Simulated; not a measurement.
CH5FSi···HCl

```xyz
10

Si   -1.1139    0.1143   -0.3511
Cl    2.9568    1.3577   -0.4001
H    -1.6450   -0.6224   -1.5234
H    -2.2247    0.7323    0.4127
C    -0.0321   -0.9437    0.7124
H     1.7225    1.5317   -0.7185
F    -0.2297    1.3361   -0.9404
H    -0.6123   -1.7781    1.1167
H     0.8032   -1.3538    0.1408
H     0.3752   -0.3742    1.5507
```

The product side of a reaction path; geometry: PBE0-D4/def2-TZVP.

The calculation used RKS PBE0-D4/def2-TZVPP.

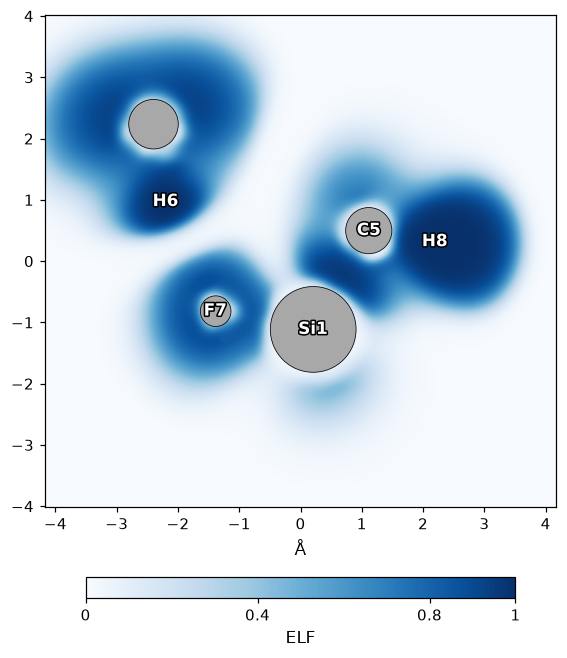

Figure 1. Electron localisation function on the plane of atoms Si1, C5 and H8. Grey discs cover the atomic cores.

> Interpret the plot.

The plane passes through Si, C, H and F nuclei.
F7···H6 (1.97 Å): the ELF dips to about 0.05 between them.
Si–F (1.62 Å): the ELF peaks at about 0.85 in the valence shell of F, 0.6 Å from its nucleus, and is about 0.50 at the midpoint.
C–Si (1.85 Å): the ELF peaks at about 0.95 between the atoms: localised, covalent bonding.
C–H (1.09 Å): the ELF climbs to about 1 towards the hydrogen, as it does in any bond to H; an ordinary covalent bond to hydrogen.
The ELF also peaks beside F7 and Cl2, away from the bonds: lone-pair regions.

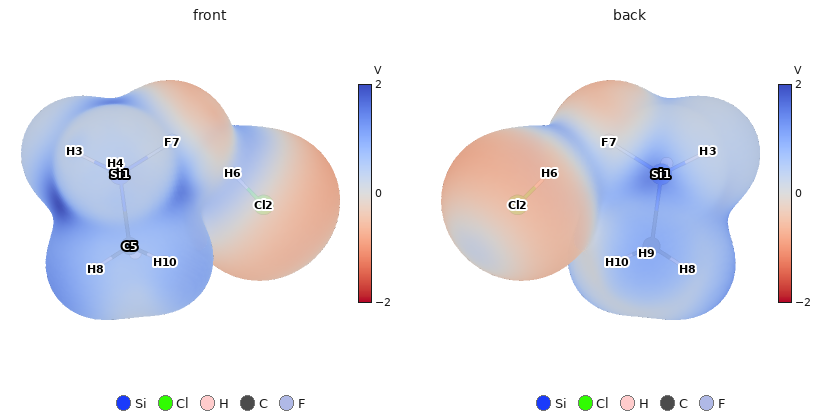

Figure 2. The electrostatic potential painted on the density surface at 0.002 e/bohr³, seen from the front and from behind; the colour scale runs from red (negative) to blue (positive).

> Where is the surface potential most negative and most positive?

The most negative region (about −0.7 V) lies over Cl2, the most positive (about +1.8 V) over Si1. Cl2 shows a σ-hole: about +0.2 V at the tip opposite its bond, against about −0.6 V on its flanks.

Cost: the PBE0-D4/def2-TZVPP run behind this (10 atoms in its input) took 5.5 s of wall time on 4 threads of AMD EPYC. Launch command: `dft run in.yaml --threads 4 --pin off --events-out ev --progress --plain --max-ram 9574MiB`. The host was shared, and the program was a development build.
